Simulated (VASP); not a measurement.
# MgAu: accuracy against cost in the k-mesh and SCF threshold

How sensitive are energy, pressure and forces of MgAu to the k-mesh and SCF threshold? The atoms are off their equilibrium sites, so that forces can be compared too. The series runs use LDA. The k-mesh tried: 2 2 2; 3 3 3; 4 4 4; 5 5 5; 6 6 6; 8 8 8; 10 10 10; 13 13 13. The SCF threshold tried: EDIFF = 0.01; EDIFF = 0.001; EDIFF = 1E-04; EDIFF = 1E-05; EDIFF = 1E-06; EDIFF = 1E-08. The atoms of the start are displaced at random from the sites of a Pm-3m cell.

Calculated with VASP 6.6.1; LDA; plane waves and PAW (Mg, Au).

The database entry behind the starting cell differs from later determinations by our own check (0.1 to 0.3 % short, probably kX units), so it need not match the best structure at ambient conditions.

### 1. The starting structure

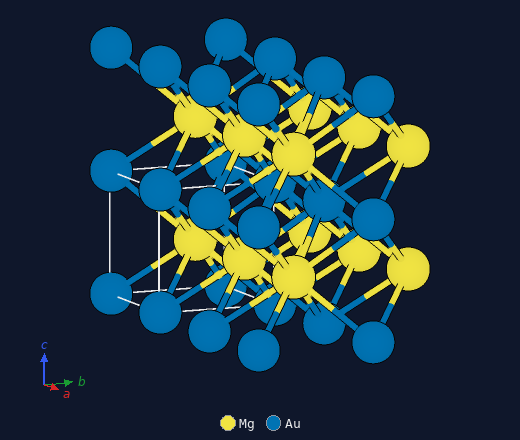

The cell as given, slightly off an axis (magnesium yellow, gold blue). 3×2×2 cells are drawn. Some periodic images of atoms are drawn too.

### 2. K-mesh: 2 2 2

The sum over the zone converges with the mesh, fast for insulators and slowly for metals. LDA, the lowest rung, knows the local density alone.

INCAR reads:

```
SYSTEM = MgAu
PREC = Accurate
ENCUT = 400
EDIFF = 1E-06
NELM = 100
ISMEAR = -1
SIGMA = 0.05
LREAL = .FALSE.
ALGO = Normal
GGA = CA
NBANDS = 12
LASPH = .TRUE.
LORBIT = 11
LWAVE = .FALSE.
LCHARG = .FALSE.
NCORE = 2
ISIF = 2
```

POSCAR reads:

```
MgAu
1.0
    3.2590000000      0.0000000000      0.0000000000
    0.0000000000      3.2590000000      0.0000000000
    0.0000000000      0.0000000000      3.2590000000
Mg Au
1 1
Direct
    0.5219470000      0.5221410000      0.4901230000
   -0.0075760000      0.0156050000      0.0001470000
```

KPOINTS reads:

```
Automatic mesh
0
Gamma
2 2 2
0 0 0
```

The projector-augmented-wave data sets are Mg and Au (PBE family, release 64).

Started as:

```bash
mpirun -np 2 vasp_std
```

Log:

```text
[banner, memory and clock lines left out]
running    2 mpi-ranks, on    1 nodes
 distrk:  each k-point on    2 cores,    1 groups
 distr:  one band on    2 cores,    1 groups

 POSCAR found type information on POSCAR MgAu
 POSCAR found :  2 types and       2 ions
|                                                                             |
|               ----> ADVICE to this user running VASP <----                  |
|                                                                             |
|     You enforced a specific xc type in the INCAR file but a different       |
|     [... a line on the potential file left out ...]
|     I HOPE YOU KNOW WHAT YOU ARE DOING!                                     |
|                                                                             |

 LDA part: xc-table for (Slater(with rela. corr.)+CA(PZ))
 , standard interpolation
 POSCAR, INCAR and KPOINTS ok, starting setup
 FFT: planning ... GRIDC
 FFT: planning ... GRID_SOFT
 FFT: planning ... GRID
 WAVECAR not read
 entering main loop
       N       E                     dE             d eps       ncg     rms          rms(c)
DAV:   1     0.377958179948E+02    0.37796E+02   -0.50717E+03   216   0.719E+02
DAV:   2    -0.657363495406E+01   -0.44369E+02   -0.40312E+02   200   0.156E+02
DAV:   3    -0.719488133009E+01   -0.62125E+00   -0.61884E+00   240   0.175E+01
DAV:   4    -0.719694822912E+01   -0.20669E-02   -0.20667E-02   200   0.117E+00
DAV:   5    -0.719696704676E+01   -0.18818E-04   -0.18815E-04   252   0.115E-01    0.665E+00
DAV:   6    -0.642867118878E+01    0.76830E+00   -0.34739E+00   192   0.146E+01    0.285E+00
DAV:   7    -0.640551421456E+01    0.23157E-01   -0.30156E-02   224   0.147E+00    0.155E+00
DAV:   8    -0.639403057025E+01    0.11484E-01   -0.19484E-03   220   0.259E-01    0.207E-01
DAV:   9    -0.639366309388E+01    0.36748E-03   -0.30927E-04   212   0.114E-01    0.294E-02
DAV:  10    -0.639366123785E+01    0.18560E-05   -0.59438E-06   240   0.167E-02    0.128E-02
DAV:  11    -0.639366039717E+01    0.84068E-06   -0.84058E-07   148   0.683E-03
   1 F= -.63936604E+01 E0= -.63767559E+01  d E =-.338090E-01
```

It took 1.8 s on 2 MPI ranks of Intel Xeon Platinum 8259CL at 2.50GHz (Skylake/Cascade Lake), shared host; peak memory 0.21 GiB.

Lines that name or quote the potential files are left out of all logs, and their timing lines are given in words.

Parts of OUTCAR (step 2):

```text
ion  position               nearest neighbor table
   1  0.522  0.522  0.490-   2 2.74   2 2.76   2 2.77   2 2.80   2 2.85   2 2.87   2 2.89   2 2.91

  LATTYP: Found a simple cubic cell.
 ALAT       =     3.2590000000

 Subroutine GETGRP returns: Found  1 space group operations
 (whereof  1 operations were pure point group operations)

The static configuration has the point symmetry C_1 .

 Found      8 irreducible k-points:

   k-points           NKPTS =      8   k-points in BZ     NKDIM =      8   number of bands    NBANDS=     12

   dimension x,y,z NGX =    24 NGY =   24 NGZ =   24
   dimension x,y,z NGXF=    48 NGYF=   48 NGZF=   48

   ENCUT  =  400.0 eV  29.40 Ry    5.42 a.u.   5.31  5.31  5.31*2*pi/ulx,y,z

   NELECT =      13.0000    total number of electrons

 k-points in reciprocal lattice and weights: Automatic mesh
   0.00000000  0.00000000  0.00000000       0.125
   0.50000000  0.00000000  0.00000000       0.125
   0.00000000  0.50000000  0.00000000       0.125
   0.00000000  0.00000000  0.50000000       0.125
   0.50000000  0.50000000  0.00000000       0.125
   0.00000000  0.50000000  0.50000000       0.125
   0.50000000  0.00000000  0.50000000       0.125
   0.50000000  0.50000000  0.50000000       0.125

 average (electrostatic) potential at core
       1 -33.8242       2 -67.5743

 E-fermi :   5.3264

 k-point     1 :       0.0000    0.0000    0.0000
  band No.  band energies     occupation
    ...
      2       0.5893      2.00000
      3       0.5916      2.00000
      4       2.3610      2.00000
      5       2.3690      2.00000
      6       2.3699      2.00000
      7      11.9590      0.00000
      8      11.9656      0.00000
      9      11.9730      0.00000
     10      15.5851      0.00000
     11      15.5939      0.00000
    ...

 k-point     2 :       0.5000    0.0000    0.0000
  band No.  band energies     occupation
    ...
      3       1.6752      2.00000
      4       1.6767      2.00000
      5       2.3252      2.00000
      6       2.4517      2.00000
      7       3.8735      2.00000
      8      14.1572      0.00000
      9      15.0574      0.00000
     10      15.0591      0.00000
     11      18.1237      0.00000
     12      18.3620      0.00000

 k-point     3 :       0.0000    0.5000    0.0000
  band No.  band energies     occupation
    ...
      3       1.6676      2.00000
      4       1.6744      2.00000
      5       2.3246      2.00000
      6       2.4556      2.00000
      7       3.8686      2.00000
      8      14.1544      0.00000
      9      15.0675      0.00000
     10      15.0872      0.00000
     11      17.9352      0.00000
     12      18.3589      0.00000

  Total       -0.1032476     -0.0692420     -0.0718693      0.0141443     -0.0050463     -0.0215731
  in kB       -4.7790043     -3.2049927     -3.3266005      0.6546960     -0.2335762     -0.9985511
  external PRESSURE =      -3.7701992 kB  Pullay stress =       0.0000000 kB

  energy-cutoff  :      400.00
  volume of cell :       34.61
      direct lattice vectors                 reciprocal lattice vectors
     3.259000000  0.000000000  0.000000000     0.306842590  0.000000000  0.000000000
     0.000000000  3.259000000  0.000000000     0.000000000  0.306842590  0.000000000
     0.000000000  0.000000000  3.259000000     0.000000000  0.000000000  0.306842590

 POSITION                                       TOTAL-FORCE (eV/Angst)
 -----------------------------------------------------------------------------------
      1.70103      1.70166      1.59731        -0.351109     -0.079650      0.121971
      3.23431      0.05086      0.00048         0.351109      0.079650     -0.121971
 -----------------------------------------------------------------------------------
    total drift:                               -0.000066     -0.000076      0.000025

  FREE ENERGIE OF THE ION-ELECTRON SYSTEM (eV)
  ---------------------------------------------------
  free  energy   TOTEN  =        -6.3936603972 eV

  energy  without entropy=       -6.3598514204  energy(sigma->0) =       -6.37675591

 total charge
# of ion       s       p       d       tot
------------------------------------------
    1        0.177   0.193   0.022   0.392
    2        0.497   0.439   8.727   9.663
--------------------------------------------------
tot          0.674   0.632   8.749  10.055

[... 3 further parts left out ...]
```

This run has no spin polarisation. Its electron count is odd, so without a moment it is a metal by construction. The PAW data sets were made with PBE, though LDA sets exist; this is a small mismatch.

Numbers from this step:

```
SCF cycles              : 11
electrons               : 13
bands                   : 12
irreducible k-points    : 8
symmetry operations     : 1
free energy (TOTEN)     : -6.394 eV
energy at zero smearing : -6.377 eV
Fermi energy            : 5.326 eV
pressure                : -0.3770 GPa
metallic                : yes
```

The series starts at -3.1884 eV an atom and -0.38 GPa, after 11 cycles in 1.8 s.

### 3. K-mesh: 3 3 3

INCAR, as its differences from that of step 2:

```diff
@@ -15,3 +15,3 @@
 LCHARG = .FALSE.
-NCORE = 2
+KPAR = 2
 ISIF = 2
```

POSCAR is that of step 2.

KPOINTS reads:

```
Automatic mesh
0
Gamma
3 3 3
0 0 0
```

Started as:

```bash
mpirun -np 2 vasp_std
```

Log:

```text
[banner, memory and clock lines left out]
running    2 mpi-ranks, on    1 nodes
[...]
[... a notice as in an earlier step ...]

 LDA part: xc-table for (Slater(with rela. corr.)+CA(PZ))
 , standard interpolation
 POSCAR, INCAR and KPOINTS ok, starting setup
[...]
entering main loop
       N       E                     dE             d eps       ncg     rms          rms(c)
DAV:   1     0.400935297264E+02    0.40094E+02   -0.48099E+03   360   0.712E+02
DAV:   2    -0.720482412226E+01   -0.47298E+02   -0.44255E+02   388   0.156E+02
DAV:   3    -0.807635344639E+01   -0.87153E+00   -0.86869E+00   384   0.198E+01
DAV:   4    -0.807933934422E+01   -0.29859E-02   -0.29858E-02   364   0.146E+00
[...]
DAV:   9    -0.719576381374E+01    0.23210E-03   -0.42919E-04   404   0.171E-01    0.445E-02
DAV:  10    -0.719575939669E+01    0.44171E-05   -0.19133E-05   388   0.323E-02    0.712E-03
DAV:  11    -0.719575886959E+01    0.52710E-06   -0.99091E-07   268   0.687E-03
   1 F= -.71957589E+01 E0= -.71810589E+01  d E =-.293999E-01
```

The job ended after 2.4 s (2 MPI ranks; peak memory 0.23 GiB).

Parts of OUTCAR (step 3):

```text
  Total       -0.7733133     -0.7335253     -0.7364652      0.0222998     -0.0078356     -0.0340767
  in kB      -35.7942272    -33.9525672    -34.0886423      1.0321869     -0.3626861     -1.5773030
  external PRESSURE =     -34.6118122 kB  Pullay stress =       0.0000000 kB

 POSITION                                       TOTAL-FORCE (eV/Angst)
 -----------------------------------------------------------------------------------
      1.70103      1.70166      1.59731        -0.313059     -0.071231      0.109060
      3.23431      0.05086      0.00048         0.313059      0.071231     -0.109060
 -----------------------------------------------------------------------------------
    total drift:                                0.000464      0.000044     -0.000158

  FREE ENERGIE OF THE ION-ELECTRON SYSTEM (eV)
  ---------------------------------------------------
  free  energy   TOTEN  =        -7.1957588696 eV

  energy  without entropy=       -7.1663590129  energy(sigma->0) =       -7.18105894

[... 1 part as in an earlier step ...]

[... 2 further parts left out ...]
[key lines of the parts left out:]
E-fermi :   6.9734
```

Against the run before the energy moves by -402.15 meV an atom and the pressure by -3.08 GPa, after 11 cycles in 2.4 s.

### 4. K-mesh: 4 4 4

INCAR is that of step 3.

POSCAR is that of step 3.

KPOINTS reads:

```
Automatic mesh
0
Gamma
4 4 4
0 0 0
```

Started as:

```bash
mpirun -np 2 vasp_std
```

Log:

```text
[... set-up lines as in an earlier step ...]
 entering main loop
       N       E                     dE             d eps       ncg     rms          rms(c)
DAV:   1     0.386445190199E+02    0.38645E+02   -0.49394E+03   928   0.721E+02
DAV:   2    -0.757185774025E+01   -0.46216E+02   -0.43142E+02   976   0.158E+02
DAV:   3    -0.832089873824E+01   -0.74904E+00   -0.74717E+00  1040   0.191E+01
DAV:   4    -0.832337924302E+01   -0.24805E-02   -0.24803E-02   968   0.133E+00
[...]
DAV:   9    -0.759699505268E+01    0.12140E-03   -0.50130E-04   988   0.184E-01    0.703E-02
DAV:  10    -0.759698288793E+01    0.12165E-04   -0.26521E-05   984   0.344E-02    0.534E-03
DAV:  11    -0.759698248176E+01    0.40618E-06   -0.13442E-06   628   0.789E-03
   1 F= -.75969825E+01 E0= -.75957084E+01  d E =-.254815E-02
```

Wall time 4.2 s (2 MPI ranks); peak memory 0.24 GiB; 6.5 s of CPU time.

OUTCAR, selected parts (step 4):

```text
  Total       -0.3180147     -0.2903926     -0.2923127      0.0329797     -0.0116789     -0.0503983
  in kB      -14.7198934    -13.4413564    -13.5302318      1.5265262     -0.5405803     -2.3327775
  external PRESSURE =     -13.8971605 kB  Pullay stress =       0.0000000 kB

 POSITION                                       TOTAL-FORCE (eV/Angst)
 -----------------------------------------------------------------------------------
      1.70103      1.70166      1.59731        -0.249170     -0.056562      0.086620
      3.23431      0.05086      0.00048         0.249170      0.056562     -0.086620
 -----------------------------------------------------------------------------------
    total drift:                                0.000246     -0.000014     -0.000073

  FREE ENERGIE OF THE ION-ELECTRON SYSTEM (eV)
  ---------------------------------------------------
  free  energy   TOTEN  =        -7.5969824818 eV

  energy  without entropy=       -7.5944343365  energy(sigma->0) =       -7.59570841

[... 1 part as in an earlier step ...]

[... 2 further parts left out ...]
[key lines of the parts left out:]
E-fermi :   6.5784
```

Against the run before the energy moves by -207.32 meV an atom and the pressure by +2.07 GPa, after 11 cycles in 4.2 s.

### 5. K-mesh: 5 5 5

INCAR is that of step 4.

POSCAR is that of step 4.

KPOINTS reads:

```
Automatic mesh
0
Gamma
5 5 5
0 0 0
```

Started as:

```bash
mpirun -np 2 vasp_std
```

Log:

```text
[... set-up lines as in an earlier step ...]
 entering main loop
       N       E                     dE             d eps       ncg     rms          rms(c)
DAV:   1     0.369263322834E+02    0.36926E+02   -0.49689E+03  1712   0.721E+02
DAV:   2    -0.758380075168E+01   -0.44510E+02   -0.41313E+02  1700   0.156E+02
DAV:   3    -0.827411354886E+01   -0.69031E+00   -0.68685E+00  1832   0.182E+01
DAV:   4    -0.827663813702E+01   -0.25246E-02   -0.25244E-02  1632   0.135E+00
[...]
DAV:   9    -0.749492108930E+01    0.12159E-03   -0.29005E-04  1740   0.139E-01    0.485E-02
DAV:  10    -0.749491561809E+01    0.54712E-05   -0.18355E-05  1732   0.314E-02    0.568E-03
DAV:  11    -0.749491514375E+01    0.47434E-06   -0.10621E-06   928   0.687E-03
   1 F= -.74949151E+01 E0= -.74903389E+01  d E =-.915246E-02
```

The job ended after 5.6 s (2 MPI ranks; peak memory 0.26 GiB; 9.1 s of CPU time).

Parts of OUTCAR (step 5):

```text
  Total       -0.5131260     -0.4629580     -0.4665494      0.0268919     -0.0093891     -0.0411223
  in kB      -23.7509782    -21.4288620    -21.5950950      1.2447406     -0.4345926     -1.9034228
  external PRESSURE =     -22.2583117 kB  Pullay stress =       0.0000000 kB

 POSITION                                       TOTAL-FORCE (eV/Angst)
 -----------------------------------------------------------------------------------
      1.70103      1.70166      1.59731        -0.296266     -0.067588      0.103466
      3.23431      0.05086      0.00048         0.296266      0.067588     -0.103466
 -----------------------------------------------------------------------------------
    total drift:                                0.000372      0.000023     -0.000124

  FREE ENERGIE OF THE ION-ELECTRON SYSTEM (eV)
  ---------------------------------------------------
  free  energy   TOTEN  =        -7.4949151438 eV

  energy  without entropy=       -7.4857626819  energy(sigma->0) =       -7.49033891

[... 1 part as in an earlier step ...]

[... 2 further parts left out ...]
[key lines of the parts left out:]
E-fermi :   6.1603
```

Against the run before the energy moves by +52.68 meV an atom and the pressure by -0.84 GPa, after 11 cycles in 5.6 s.

### 6. K-mesh: 6 6 6

INCAR is that of step 5.

POSCAR is that of step 5.

KPOINTS reads:

```
Automatic mesh
0
Gamma
6 6 6
0 0 0
```

Started as:

```bash
mpirun -np 2 vasp_std
```

Log:

```text
[... set-up lines as in an earlier step ...]
 entering main loop
       N       E                     dE             d eps       ncg     rms          rms(c)
DAV:   1     0.364249662608E+02    0.36425E+02   -0.49469E+03  3048   0.720E+02
DAV:   2    -0.754537969224E+01   -0.43970E+02   -0.40767E+02  3036   0.154E+02
DAV:   3    -0.826267248341E+01   -0.71729E+00   -0.71518E+00  3264   0.184E+01
DAV:   4    -0.826515469725E+01   -0.24822E-02   -0.24821E-02  2948   0.133E+00
[...]
DAV:   9    -0.746897082945E+01    0.12553E-03   -0.33677E-04  3176   0.148E-01    0.549E-02
DAV:  10    -0.746896426950E+01    0.65599E-05   -0.20915E-05  3080   0.331E-02    0.531E-03
DAV:  11    -0.746896381894E+01    0.45057E-06   -0.10404E-06  2008   0.686E-03
   1 F= -.74689638E+01 E0= -.74660887E+01  d E =-.575020E-02
```

Elapsed: 8.4 s, on 2 MPI ranks; peak memory 0.29 GiB.

From OUTCAR (step 6):

```text
  Total       -0.5560127     -0.5161302     -0.5190126      0.0277369     -0.0096665     -0.0424233
  in kB      -25.7360700    -23.8900364    -24.0234495      1.2838518     -0.4474317     -1.9636393
  external PRESSURE =     -24.5498519 kB  Pullay stress =       0.0000000 kB

 POSITION                                       TOTAL-FORCE (eV/Angst)
 -----------------------------------------------------------------------------------
      1.70103      1.70166      1.59731        -0.299429     -0.068358      0.104638
      3.23431      0.05086      0.00048         0.299429      0.068358     -0.104638
 -----------------------------------------------------------------------------------
    total drift:                                0.000389      0.000029     -0.000133

  FREE ENERGIE OF THE ION-ELECTRON SYSTEM (eV)
  ---------------------------------------------------
  free  energy   TOTEN  =        -7.4689638189 eV

  energy  without entropy=       -7.4632136165  energy(sigma->0) =       -7.46608872

[... 1 part as in an earlier step ...]

[... 2 further parts left out ...]
[key lines of the parts left out:]
E-fermi :   6.6381
```

Against the run before the energy moves by +12.13 meV an atom and the pressure by -0.23 GPa, after 11 cycles in 8.4 s.

### 7. K-mesh: 8 8 8

INCAR is that of step 6.

POSCAR is that of step 6.

KPOINTS reads:

```
Automatic mesh
0
Gamma
8 8 8
0 0 0
```

Started as:

```bash
mpirun -np 2 vasp_std
```

Log:

```text
[... set-up lines as in an earlier step ...]
 entering main loop
       N       E                     dE             d eps       ncg     rms          rms(c)
DAV:   1     0.374187238525E+02    0.37419E+02   -0.49496E+03  6868   0.719E+02
DAV:   2    -0.756575445181E+01   -0.44984E+02   -0.41871E+02  7036   0.156E+02
DAV:   3    -0.828320352096E+01   -0.71745E+00   -0.71513E+00  7488   0.187E+01
DAV:   4    -0.828577314725E+01   -0.25696E-02   -0.25695E-02  6928   0.136E+00
[...]
DAV:   9    -0.749794024784E+01    0.12253E-03   -0.33142E-04  7240   0.148E-01    0.558E-02
DAV:  10    -0.749793335499E+01    0.68928E-05   -0.19478E-05  7268   0.318E-02    0.537E-03
DAV:  11    -0.749793291797E+01    0.43702E-06   -0.95469E-07  4404   0.651E-03
   1 F= -.74979329E+01 E0= -.74931887E+01  d E =-.948836E-02
```

Elapsed: 17 s, on 2 MPI ranks; peak memory 0.38 GiB.

From OUTCAR (step 7):

```text
  Total       -0.5683454     -0.5187016     -0.5222915      0.0279616     -0.0097906     -0.0427523
  in kB      -26.3069110    -24.0090568    -24.1752193      1.2942531     -0.4531766     -1.9788691
  external PRESSURE =     -24.8303957 kB  Pullay stress =       0.0000000 kB

 POSITION                                       TOTAL-FORCE (eV/Angst)
 -----------------------------------------------------------------------------------
      1.70103      1.70166      1.59731        -0.292632     -0.066743      0.102175
      3.23431      0.05086      0.00048         0.292632      0.066743     -0.102175
 -----------------------------------------------------------------------------------
    total drift:                                0.000353      0.000018     -0.000118

  FREE ENERGIE OF THE ION-ELECTRON SYSTEM (eV)
  ---------------------------------------------------
  free  energy   TOTEN  =        -7.4979329180 eV

  energy  without entropy=       -7.4884445536  energy(sigma->0) =       -7.49318874

[... 1 part as in an earlier step ...]

[... 2 further parts left out ...]
[key lines of the parts left out:]
E-fermi :   6.4182
```

Against the run before the energy moves by -13.55 meV an atom and the pressure by -0.03 GPa, after 11 cycles in 17 s.

[end of part 1 of 3]

[Lines on the potential files, build, host, timing and source positions are cut from VASP's logs without a mark.]

[Logs are printed without paths, hosts, clocks, repeated set-up lines and the standing remarks that a program may print on its own settings, such as how far it seeks lower states.]

[Hosts, paths, dates, database ids (printed as entryN), source tags and the programs' standing remarks are cut or masked in the printed files.]

[A measured line is paired with the nearest computed mode of its activity, which favours agreement.]

[In band tables of VASP the shares of atoms and orbitals are scaled to a sum of 1 inside the atoms' spheres.]
